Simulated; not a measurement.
# Electronic density of states of amorphous SiO₁.₁₀ by PBEsol, PBE, r²SCAN and HSE06

Amorphous SiO₁.₁₀. The cell has 86 atoms. It was melted and quenched with a machine-learned potential, then relaxed with PBE. The same atoms were then run with PBEsol, PBE, r²SCAN and HSE06, each at the Γ point alone. Each curve has its zero at its own highest filled level.

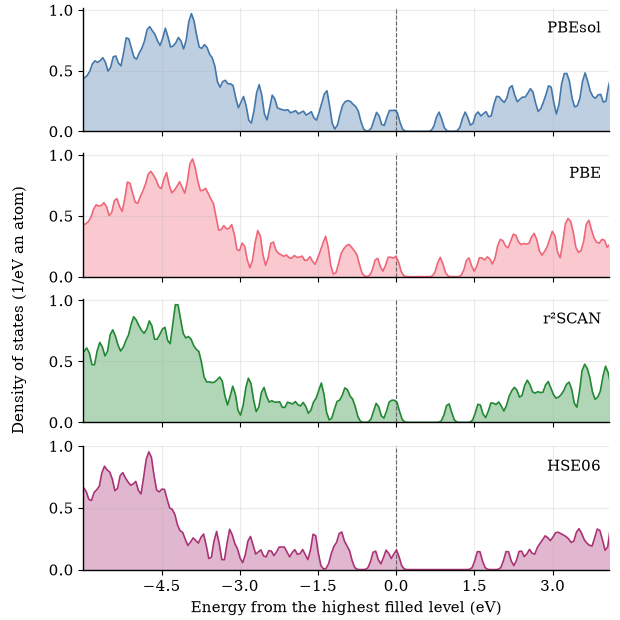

| functional | gap (eV) |
| --- | --- |
| PBEsol | 0.82 |
| PBE | 0.84 |
| r²SCAN | 1.00 |
| HSE06 | 1.58 |

From PBEsol to HSE06 the gap grows by 0.76 eV, from 0.82 to 1.58 eV.

Values given without a source come from calculations.

Run times and hardware (SCF and DOS, Si41O45, 86 atoms, k-mesh 1×1×1), all on 4 threads of Arm Neoverse V1, shared host:

| level | cutoff | wall time |
| --- | --- | --- |
| PBE | 420 eV | 21 s |
| HSE06 | 420 eV | 4.7 min |
| r2SCAN | 500 eV | 60 s |
| PBEsol | 420 eV | 21 s |
